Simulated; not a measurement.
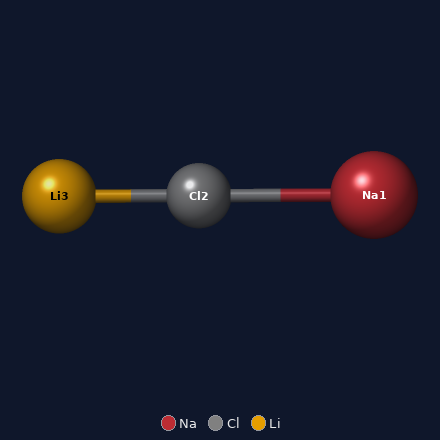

The system is Na + ClLi, spin multiplicity 2; the picture shows the reference structure. First axis: distance Na1–Cl2. Second axis: distance Cl2–Li3. Nothing is relaxed (the angle Na1–Cl2–Li3 is fixed at 180 degrees). The grid has 14 × 14 points. Energies are in kcal/mol, from the lowest grid point. The D4 coefficients can switch as the alkali atoms part, which puts small steps into the map. Method: UKS PBE0-D4/def2-TZVPD.

Its coordinates:

```xyz
3

Na   -2.6060    0.0000    0.0000
Cl    0.0000    0.0000    0.0000
Li    2.0780    0.0000    0.0000
```

Range: distance Na1–Cl2 from 2.144 to 3.744 Å; distance Cl2–Li3 from 1.840 to 3.440 Å.

Question: What landscape does the calculation give?

Answer: The lowest grid point is at distance Na1–Cl2 = 2.606 Å, distance Cl2–Li3 = 2.078 Å. The highest grid point, distance Na1–Cl2 = 3.744 Å, distance Cl2–Li3 = 3.440 Å, lies 41.7 kcal/mol above the lowest.

```csv
"distance Cl2–Li3 ↓, distance Na1–Cl2 →",2.144,2.201,2.284,2.382,2.490,2.606,2.730,2.860,2.995,3.136,3.282,3.432,3.586,3.744
3.440,22.8,20.2,18.1,17.2,17.8,19.5,21.9,24.8,27.8,30.7,33.6,36.5,39.3,41.7
3.282,21.7,19.1,16.8,15.9,16.3,17.8,20.1,22.8,25.6,28.3,31.0,33.7,36.2,38.5
3.128,20.3,17.7,15.3,14.3,14.5,15.9,18.0,20.4,23.0,25.5,28.0,30.5,32.8,35.0
2.978,18.8,16.1,13.7,12.5,12.6,13.7,15.6,17.9,20.3,22.5,24.7,27.0,29.2,31.1
2.832,17.4,14.6,12.0,10.7,10.6,11.6,13.2,15.3,17.4,19.5,21.5,23.6,25.5,27.2
2.691,15.7,12.8,10.2,8.7,8.4,9.2,10.6,12.5,14.4,16.2,18.0,19.9,21.6,23.1
2.556,13.8,10.8,8.0,6.4,6.0,6.6,7.8,9.4,11.1,12.7,14.3,15.9,17.4,18.7
2.426,11.9,8.9,5.9,4.1,3.6,4.0,5.0,6.4,7.9,9.3,10.6,12.0,13.3,14.3
2.302,10.4,7.2,4.2,2.3,1.5,1.7,2.6,3.8,5.1,6.2,7.3,8.5,9.5,10.4
2.186,9.6,6.4,3.2,1.1,0.3,0.3,1.0,2.0,3.0,3.9,4.8,5.8,6.6,7.3
2.078,9.9,6.6,3.4,1.2,0.1,0.0,0.5,1.3,2.2,2.9,3.5,4.3,4.9,5.5
1.980,11.7,8.4,5.0,2.7,1.5,1.2,1.5,2.1,2.8,3.3,3.8,4.4,5.0,5.6
1.897,15.0,11.5,8.0,5.6,4.3,3.9,4.0,4.5,5.0,5.4,5.7,6.3,6.9,7.4
1.840,18.4,14.9,11.4,8.8,7.4,6.9,7.0,7.4,7.8,8.0,8.4,8.9,9.4,9.9
```

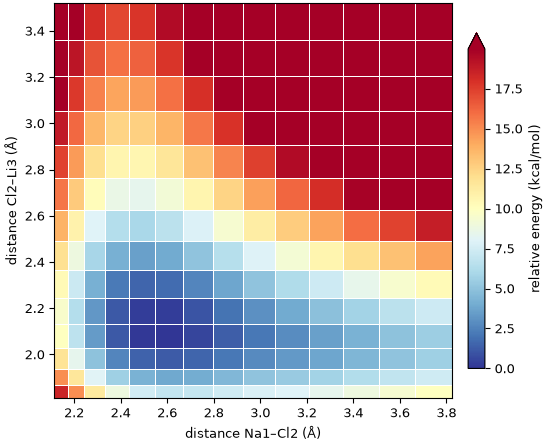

Drawn: one coloured cell a grid point, one colour for all values above the top of the scale.

The whole map (196 points run) took 49 min on 1 thread of Arm Neoverse N1, with other jobs on the host.
